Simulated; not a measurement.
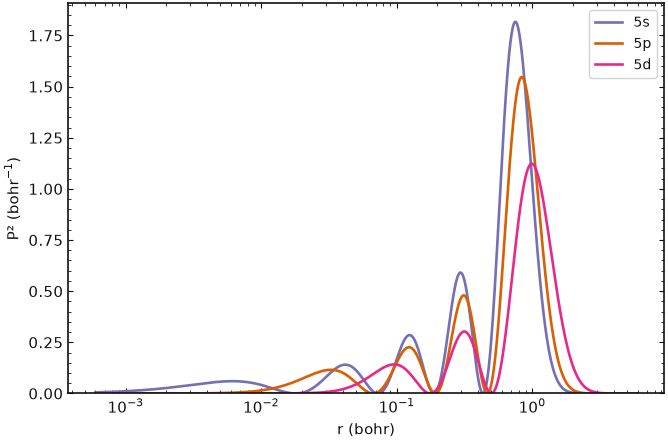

Po⁴⁺ (Z = 84, 80 electrons) in the configuration [Xe] 4f14 5d10 6s2. All numbers are computed, not measured: scalar-relativistic Kohn-Sham, BLYP, spin-polarised, spherical densities, finite nucleus (the in-house radial solver).

The plot shows the radial probability densities P² of 5s, 5d and 5p.

**Describe it and give its main numbers.**

5s: outer maximum at 0.753 bohr, ⟨r⟩ = 0.809 bohr, 4 nodes, eigenvalue −212.3 eV; 5p: outer maximum at 0.839 bohr, ⟨r⟩ = 0.919 bohr, 3 nodes, eigenvalue −146.6 eV; 5d: outer maximum at 0.995 bohr, ⟨r⟩ = 1.16 bohr, 2 nodes, eigenvalue −73.2 eV.

The run behind this took 0.3 s on one thread (processor not recorded).
